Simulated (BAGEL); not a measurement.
**One shape, several levels: doublet CH6GaP+**

We compute a comparison of 3 runs (UHF/STO-3G, ROHF/6-31G*, ROHF/def2-SVP) of doublet CH6GaP+. 

The results are computed with BAGEL 1.2.2.

2 further runs of the same task are left out: 2 that didn't finish. Runs told in other sessions of the task aren't counted.

### Step 1. The structure to begin with

The species is CH6GaP+ (9 atoms), meant as a doublet with charge +1. As SMILES of the parent species, `[CH3][GaH][PH2]`. The shape comes from GFN2-xTB, which is rough for such elements, and wasn't checked as a minimum. This is one conformer, not always the lowest. That shape belongs to the parent species and isn't relaxed for this state.

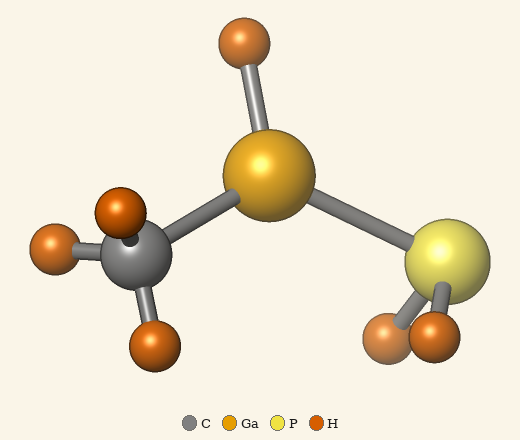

Viewed from a chosen angle; carbon grey, gallium amber, phosphorus yellow, hydrogen orange.

### Step 2. A single-point energy at UHF/STO-3G (density fitting with qzvpp-jkfit) (run 1)

Contents of hf.json:

```json
{ "bagel" : [

{
  "title" : "molecule",
  "basis" : "sto-3g",
  "df_basis" : "qzvpp-jkfit",
  "angstrom" : true,
  "geometry" : [
    { "atom" : "C", "xyz" : [      -0.829830,       1.065430,      -0.632750 ] },
    { "atom" : "Ga", "xyz" : [       0.794930,      -0.157000,      -0.395180 ] },
    { "atom" : "P", "xyz" : [       1.168760,      -1.608600,       1.416820 ] },
    { "atom" : "H", "xyz" : [      -0.537040,       2.119220,      -0.613300 ] },
    { "atom" : "H", "xyz" : [      -1.322170,       0.884280,      -1.592760 ] },
    { "atom" : "H", "xyz" : [      -1.566390,       0.906940,       0.161520 ] },
    { "atom" : "H", "xyz" : [       1.870320,      -0.085030,      -1.588300 ] },
    { "atom" : "H", "xyz" : [       0.044620,      -2.349870,       1.026650 ] },
    { "atom" : "H", "xyz" : [       0.376800,      -0.775370,       2.217310 ] }
  ]
},

{
  "title" : "uhf",
  "charge" : 1,
  "nopen" : 1
},

{
  "title" : "print",
  "file" : "orbitals.molden",
  "orbitals" : true
}

]}
```

On the command line:

```
BAGEL_NUM_THREADS=1 BAGEL hf.json > hf.out
```

The program printed:

```text
* using 1 threads per process

  ===============================================================
  ===============================================================

  *** Geometry ***

  { "atom" : "C", "xyz" : [     -1.568151,      2.013371,     -1.195724 ] },
  { "atom" : "Ga", "xyz" : [      1.502200,     -0.296687,     -0.746782 ] },
  { "atom" : "P", "xyz" : [      2.208636,     -3.039813,      2.677402 ] },
  { "atom" : "H", "xyz" : [     -1.014859,      4.004745,     -1.158969 ] },
  { "atom" : "H", "xyz" : [     -2.498539,      1.671047,     -3.009880 ] },
  { "atom" : "H", "xyz" : [     -2.960048,      1.713868,      0.305229 ] },
  { "atom" : "H", "xyz" : [      3.534393,     -0.160683,     -3.001452 ] },
  { "atom" : "H", "xyz" : [      0.084320,     -4.440611,      1.940087 ] },
  { "atom" : "H", "xyz" : [      0.712049,     -1.465237,      4.190109 ] },

  Number of auxiliary basis functions:      577

  Since a DF basis is specified, we compute 2- and 3-index integrals:
    o Being stored without compression. Storage requirement is 0.007 GB

  Number of basis functions:       38
  Number of electrons      :       58

    * METHOD: MOLECULE                             0.28

  *** Open-shell HF ***

  === Nuclear Repulsion ===
   238.9285342440

      * DIIS with orbital gradients will be used.

  === UHF iteration (sto-3g) ===
      0      -2278.45967666          0.03099090           0.08
      1      -2278.60117986          0.00714820           0.08
      2      -2278.61502763          0.00313909           0.08
      3      -2278.61824841          0.00133660           0.08
      4      -2278.61893513          0.00030841           0.08
      5      -2278.61896604          0.00007237           0.08
      6      -2278.61896823          0.00003932           0.08
      7      -2278.61896919          0.00003656           0.08
      8      -2278.61896982          0.00003612           0.08
      9      -2278.61897070          0.00003572           0.08
     10      -2278.61897611          0.00003222           0.08
     11      -2278.61898116          0.00002719           0.08
     12      -2278.61899270          0.00002306           0.08
     13      -2278.61899777          0.00002231           0.08
     14      -2278.61899920          0.00002214           0.08
     15      -2278.61899967          0.00002206           0.08
[... 74 lines of this table left out ...]
     90      -2278.61905280          0.00000002           0.08
     91      -2278.61905280          0.00000001           0.08
     92      -2278.61905280          0.00000001           0.08
     93      -2278.61905280          0.00000001           0.08
     94      -2278.61905280          0.00000001           0.08
     95      -2278.61905280          0.00000001           0.08
     96      -2278.61905280          0.00000001           0.08
     97      -2278.61905280          0.00000001           0.08
    * SCF iteration converged.

    * S^2 (UHF) is 0.7508

    * Permanent dipole moment:
           (    0.257921,    -0.108452,     0.087949) a.u.

    * METHOD: UHF                                  8.14

    * METHOD: PRINT                                0.00

  ===============================================================
```

Wall time 8.7 s (1 thread of Arm Neoverse V1, shared host).

### Step 3. The energy at ROHF/6-31G(d) (density fitting with qzvpp-jkfit, spherical functions) (run 2)

Contents of calc.json:

```json
{ "bagel" : [

{
  "title" : "molecule",
  "basis" : "6-31gs.json",
  "df_basis" : "qzvpp-jkfit",
  "angstrom" : "true",
  "geometry" : [
    { "atom" : "C", "xyz" : [      -0.829830,       1.065430,      -0.632750 ] },
    { "atom" : "Ga", "xyz" : [       0.794930,      -0.157000,      -0.395180 ] },
    { "atom" : "P", "xyz" : [       1.168760,      -1.608600,       1.416820 ] },
    { "atom" : "H", "xyz" : [      -0.537040,       2.119220,      -0.613300 ] },
    { "atom" : "H", "xyz" : [      -1.322170,       0.884280,      -1.592760 ] },
    { "atom" : "H", "xyz" : [      -1.566390,       0.906940,       0.161520 ] },
    { "atom" : "H", "xyz" : [       1.870320,      -0.085030,      -1.588300 ] },
    { "atom" : "H", "xyz" : [       0.044620,      -2.349870,       1.026650 ] },
    { "atom" : "H", "xyz" : [       0.376800,      -0.775370,       2.217310 ] }
  ]
},

{
  "title" : "rohf",
  "charge" : 1,
  "nopen" : 1
},

{
  "title" : "print",
  "file" : "orbitals.molden",
  "orbitals" : "true"
}

]}
```

The basis set 6-31G* is read from a file made from the Basis Set Exchange's data (not shown).

On the command line:

```
BAGEL_NUM_THREADS=1 BAGEL calc.json > calc.out
```

The program printed:

```text
* using 1 threads per process

  ===============================================================
  ===============================================================

  *** Geometry ***

  { "atom" : "C", "xyz" : [     -1.568151,      2.013371,     -1.195724 ] },
  { "atom" : "Ga", "xyz" : [      1.502200,     -0.296687,     -0.746782 ] },
  { "atom" : "P", "xyz" : [      2.208636,     -3.039813,      2.677402 ] },
  { "atom" : "H", "xyz" : [     -1.014859,      4.004745,     -1.158969 ] },
  { "atom" : "H", "xyz" : [     -2.498539,      1.671047,     -3.009880 ] },
  { "atom" : "H", "xyz" : [     -2.960048,      1.713868,      0.305229 ] },
  { "atom" : "H", "xyz" : [      3.534393,     -0.160683,     -3.001452 ] },
  { "atom" : "H", "xyz" : [      0.084320,     -4.440611,      1.940087 ] },
  { "atom" : "H", "xyz" : [      0.712049,     -1.465237,      4.190109 ] },

  Number of auxiliary basis functions:      577

  Since a DF basis is specified, we compute 2- and 3-index integrals:
    o Being stored without compression. Storage requirement is 0.027 GB

  Number of basis functions:       76
  Number of electrons      :       58

    * METHOD: MOLECULE                             0.39

  *** Open-shell HF ***

  === Nuclear Repulsion ===
   238.9285342440

      * DIIS with orbital gradients will be used.

  === ROHF iteration (6-31gs.json) ===
      0      -2304.57932138          0.02661796           0.19
      1      -2304.68062871          0.01499593           0.19
      2      -2304.70128297          0.00917584           0.18
      3      -2304.71038556          0.00197553           0.18
      4      -2304.71299182          0.00125484           0.18
      5      -2304.71437350          0.00085202           0.18
      6      -2304.71555976          0.00067041           0.18
      7      -2304.71660194          0.00046372           0.18
      8      -2304.71717568          0.00024494           0.18
      9      -2304.71743200          0.00012043           0.19
     10      -2304.71752546          0.00006032           0.18
     11      -2304.71756464          0.00002564           0.18
     12      -2304.71758056          0.00001077           0.18
     13      -2304.71758193          0.00000609           0.18
     14      -2304.71758356          0.00000341           0.18
     15      -2304.71758289          0.00000256           0.18
     16      -2304.71758279          0.00000205           0.18
     17      -2304.71758240          0.00000137           0.18
     18      -2304.71758253          0.00000069           0.18
     19      -2304.71758283          0.00000031           0.18
     20      -2304.71758305          0.00000014           0.18
     21      -2304.71758314          0.00000007           0.18
     22      -2304.71758315          0.00000004           0.18
     23      -2304.71758315          0.00000002           0.18
     24      -2304.71758315          0.00000001           0.18
     25      -2304.71758315          0.00000001           0.18
     26      -2304.71758315          0.00000001           0.18
    * SCF iteration converged.

    * S^2 (ROHF) is 0.7500

    * Permanent dipole moment:
           (    0.009952,     0.905568,    -1.268646) a.u.

    * METHOD: ROHF                                 5.16

    * METHOD: PRINT                                0.01

  ===============================================================
```

Wall time 5.7 s (1 thread of Arm Neoverse V1, shared host); peak memory 0.14 GiB.

### Step 4. The energy at ROHF/def2-SVP (density fitting with qzvpp-jkfit) (run 3)

Contents of input.json:

```json
{ "bagel" : [

{
  "title" : "molecule",
  "basis" : "svp",
  "df_basis" : "qzvpp-jkfit",
  "angstrom" : true,
  "geometry" : [
    { "atom" : "C", "xyz" : [      -0.829830,       1.065430,      -0.632750 ] },
    { "atom" : "Ga", "xyz" : [       0.794930,      -0.157000,      -0.395180 ] },
    { "atom" : "P", "xyz" : [       1.168760,      -1.608600,       1.416820 ] },
    { "atom" : "H", "xyz" : [      -0.537040,       2.119220,      -0.613300 ] },
    { "atom" : "H", "xyz" : [      -1.322170,       0.884280,      -1.592760 ] },
    { "atom" : "H", "xyz" : [      -1.566390,       0.906940,       0.161520 ] },
    { "atom" : "H", "xyz" : [       1.870320,      -0.085030,      -1.588300 ] },
    { "atom" : "H", "xyz" : [       0.044620,      -2.349870,       1.026650 ] },
    { "atom" : "H", "xyz" : [       0.376800,      -0.775370,       2.217310 ] }
  ]
},

{ "title" : "rohf", "charge" : 1, "nopen" : 1 },

{ "title" : "print", "file" : "orbitals.molden", "orbitals" : true }

]}
```

On the command line:

```
BAGEL_NUM_THREADS=1 BAGEL input.json > input.out
```

The program printed:

```text
* using 1 threads per process

  ===============================================================
  ===============================================================

  *** Geometry ***

  { "atom" : "C", "xyz" : [     -1.568151,      2.013371,     -1.195724 ] },
  { "atom" : "Ga", "xyz" : [      1.502200,     -0.296687,     -0.746782 ] },
  { "atom" : "P", "xyz" : [      2.208636,     -3.039813,      2.677402 ] },
  { "atom" : "H", "xyz" : [     -1.014859,      4.004745,     -1.158969 ] },
  { "atom" : "H", "xyz" : [     -2.498539,      1.671047,     -3.009880 ] },
  { "atom" : "H", "xyz" : [     -2.960048,      1.713868,      0.305229 ] },
  { "atom" : "H", "xyz" : [      3.534393,     -0.160683,     -3.001452 ] },
  { "atom" : "H", "xyz" : [      0.084320,     -4.440611,      1.940087 ] },
  { "atom" : "H", "xyz" : [      0.712049,     -1.465237,      4.190109 ] },

  Number of auxiliary basis functions:      577

  Since a DF basis is specified, we compute 2- and 3-index integrals:
    o Being stored without compression. Storage requirement is 0.041 GB

  Number of basis functions:       94
  Number of electrons      :       58

    * METHOD: MOLECULE                             0.38

  *** Open-shell HF ***

  === Nuclear Repulsion ===
   238.9285342440

      * DIIS with orbital gradients will be used.

  === ROHF iteration (svp) ===
      0      -2304.48902930          0.02590525           0.24
      1      -2304.60541411          0.01458329           0.23
      2      -2304.63004994          0.00754013           0.24
      3      -2304.63927703          0.00138614           0.23
      4      -2304.64040603          0.00070654           0.24
      5      -2304.64086416          0.00044689           0.23
      6      -2304.64122463          0.00034196           0.24
      7      -2304.64156026          0.00022597           0.23
      8      -2304.64176376          0.00009719           0.24
      9      -2304.64189747          0.00004182           0.24
     10      -2304.64195401          0.00002010           0.24
     11      -2304.64195628          0.00000862           0.23
     12      -2304.64196022          0.00000341           0.24
     13      -2304.64196058          0.00000163           0.23
     14      -2304.64196117          0.00000067           0.24
     15      -2304.64196127          0.00000043           0.24
     16      -2304.64196127          0.00000024           0.24
     17      -2304.64196135          0.00000015           0.24
     18      -2304.64196136          0.00000009           0.23
     19      -2304.64196140          0.00000004           0.24
     20      -2304.64196142          0.00000002           0.24
     21      -2304.64196144          0.00000001           0.24
    * SCF iteration converged.

    * S^2 (ROHF) is 0.7500

    * Permanent dipole moment:
           (    0.065746,     0.922257,    -1.310313) a.u.

    * METHOD: ROHF                                 5.50

    * METHOD: PRINT                                0.02

  ===============================================================
```

Wall time 6.3 s (1 thread of Arm Neoverse V1, shared host); peak memory 0.16 GiB.

### Step 5. The series

```
run                                                                level   energy (Eh)   ⟨S²⟩  wall time
  1                        UHF/STO-3G (density fitting with qzvpp-jkfit)  -2278.619053  0.751      8.7 s
  2  ROHF/6-31G* (density fitting with qzvpp-jkfit, spherical functions)  -2304.717583  0.750      5.7 s
  3                     ROHF/def2-SVP (density fitting with qzvpp-jkfit)  -2304.641961  0.750      6.3 s
```

### Step 6. What came out

| quantity | value |
| --- | --- |
| run 3: total energy | -2304.64196 Eh |
| run 3: ⟨S²⟩ | 0.750 |

What this shows: In run 1 the basis is minimal, so the values are rough. All runs together took 21 s, the longest 8.7 s.
